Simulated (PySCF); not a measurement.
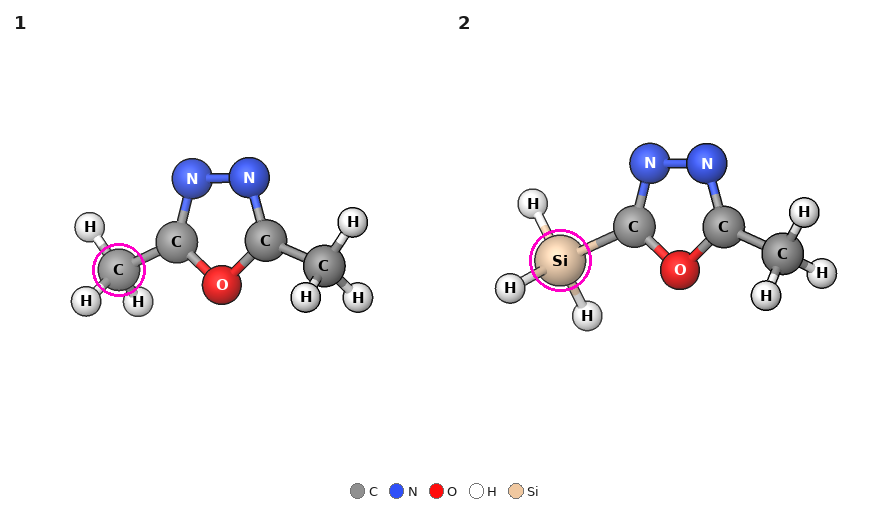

2 molecules with one skeleton, seen from the same side and at one scale; the atom that differs is circled. Charge 0, singlet. Computed geometries: GFN2-xTB optimisations, one conformation each. Properties computed with PySCF 2.14.0.

One atom differs, called X below: C in panel 1, Si in panel 2. Their formulas are C4H6N2O (`Cc1nnc(C)o1`), C3H6N2OSi (`Cc1nnc([SiH3])o1`).

Question: In which is the HOMO energy (Kohn–Sham orbital) higher (PBE0/pcSseg-1)?

Answer: In panel 1 (X = C).

Question: In which is the GIAO shielding of the C bonded to X larger (PBE0/pcSseg-1)?

Answer: In panel 2 (X = Si).

Give the values. With GFN2-xTB: length of X–C (Å), mean length of X–H (Å), mean angle C–X–H (°). With PBE0/pcSseg-1: dipole moment (D), HOMO energy (Kohn–Sham orbital) (eV), HOMO–LUMO gap (eV), Hirshfeld charge of X (e), GIAO shielding of the C bonded to X (ppm).

```json
{"quantity": "length of X–C (Å)", "1 (C)": "1.476", "2 (Si)": "1.876", "2 − 1": "+0.400"}
{"quantity": "mean length of X–H (Å)", "1 (C)": "1.087", "2 (Si)": "1.461", "2 − 1": "+0.374"}
{"quantity": "mean angle C–X–H (°)", "1 (C)": "109.6", "2 (Si)": "107.2", "2 − 1": "−2.4"}
{"quantity": "dipole moment (D)", "1 (C)": "3.64", "2 (Si)": "3.36", "2 − 1": "−0.28"}
{"quantity": "HOMO energy (Kohn–Sham orbital) (eV)", "1 (C)": "−7.59", "2 (Si)": "−7.87", "2 − 1": "−0.28"}
{"quantity": "HOMO–LUMO gap (eV)", "1 (C)": "7.44", "2 (Si)": "7.14", "2 − 1": "−0.30"}
{"quantity": "Hirshfeld charge of X (e)", "1 (C)": "−0.11", "2 (Si)": "0.34", "2 − 1": "+0.45"}
{"quantity": "GIAO shielding of the C bonded to X (ppm)", "1 (C)": "16.7", "2 (Si)": "18.7", "2 − 1": "+2.0"}
```

The geometry is semi-empirical. Around Si such bond lengths and angles can be off by a tenth of an ångström or more and by several degrees, and values that hang on the shape move with them.

Run times: of two timed runs behind this (PBE0/pcSseg-1 NMR shielding; inputs of 13 atoms), the shorter took 37 s of wall time and the longer 52 s, on one thread (processor not recorded).
